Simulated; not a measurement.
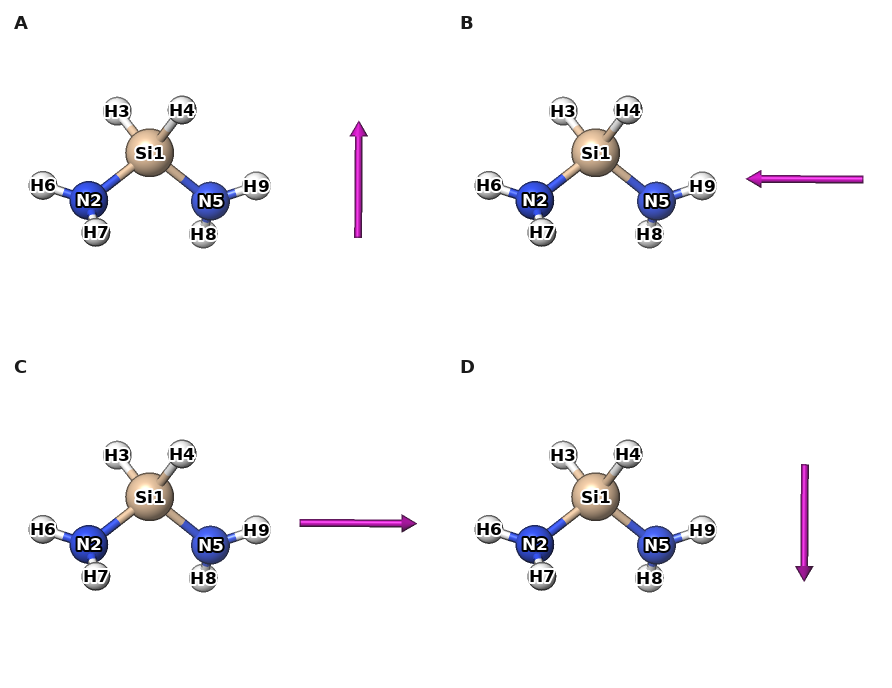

The same molecule four times, each with an arrow. Computed geometry: PBE0-D4/def2-TZVP optimisation. Properties computed with RKS PBE0-D4/def2-TZVP.

Question: Which arrow points along the dipole moment, from the negative to the positive end?

Answer: D. The dipole moment is 0.74 D; it points from the side of H3, H4 to the side of H7, H8 (the outermost atoms at the two ends).

The PBE0-D4/def2-TZVP vibrational analysis behind this (9 atoms in its input) took 20 s of wall time on 8 threads of Arm Neoverse V2. The host was shared, and the program was a development build.
